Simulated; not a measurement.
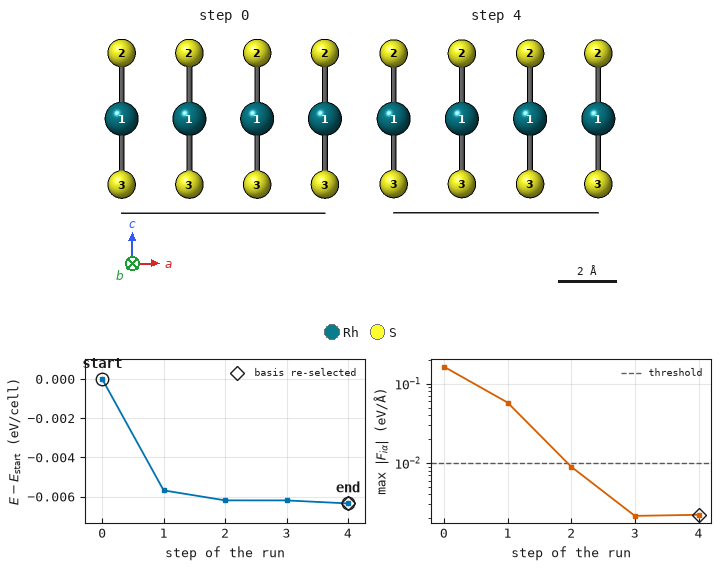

First and last geometry of a relaxation of a free-standing layer of RhS₂ (a generated structure, set up in P6/mmm), with the history of the run. Style: ball-and-stick. Shown: the 3 × 3 repeat of the cell, outlined in the plane, without the vacuum, along the b axis.

Method: DFT PBE, scalar-relativistic, plane waves, PAW.

The input:
```yaml
crystal:
  lattice:
    - [2.7099619073, -2.42e-07, 0.0]
    - [-1.3549807441, 2.346895976, 0.0]
    - [0.0, 0.0, 31.5667588]
  atoms:
    - { symbol: Rh, position: [0.0, 0.0, 0.2851100443] }
    - { symbol: S, position: [0.0, 0.0, 0.357291869] }
    - { symbol: S, position: [0.0, 0.0, 0.2129282196] }
  periodic: [true, true, false]
basis:
  ecutwfc: 420
kpoints:
  mp_grid: { grid: [18, 18, 1] }
hamiltonian:
  xc: pbe
scf:
  occupations: { method: gaussian, width: 0.1 }
output:
  forces: true
  stress: true
  eigenvalues: true
  write_density: true
  write_potential: true
  elf: true
  volumetric_format: npy
relax:
  adjacent_minimum: "off"
  f_tol: 0.01
  max_steps: 80
  cell: { stress_2d_tol: 0.02 }
```

Command:
```bash
dft run input.yaml --threads 1 --pin off --max-ram 2048MiB --backend cpu --events-out ev --progress --plain --runs-dir out
```

Did the run converge, and what did it change?

Answer. It converged. After 3 accepted moves (4 points after the start) the energy has fallen by 6.3 meV per cell of the calculation. Largest force component: 0.16 eV/Å at the start, 0.0022 eV/Å at the end. At 1 point the geometry stayed and the basis and grid were re-selected for the new cell (energy shift of 0.2 meV per cell of the calculation at most each time). The largest moves, 0.017 Å, are those of S2 and S3. S2 goes along the normal (−c). Rh stays in place. In the plane the drawn cell goes a 8.130 → 8.186 Å (+0.7 %), b 8.130 → 8.186 Å (+0.7 %). Among the contacts that change: Rh1–Rh1 2.710 → 2.729 Å, Rh1–S2 2.279 → 2.262 Å. The program noted that it reset the height of the cell. The run took 34 s on 1 thread of Intel(R) Xeon(R) 6975P-C (Granite Rapids), with other jobs on the host, peak memory 0.58 GiB.

| step | E − E(0), meV/atom | largest force component, eV/Å | note |
| --- | --- | --- | --- |
| 0 | 0.00 | 0.1648 |  |
| 1 | -1.89 | 0.0580 |  |
| 2 | -2.06 | 0.0090 |  |
| 3 | -2.06 | 0.0021 |  |
| 4 | -2.11 | 0.0022 | same geometry, new basis |

Limits of the set-up: the cell has an odd number of electrons but was run without spin polarisation; an odd number of electrons was run without spin polarisation, which fails if the electron would localise.
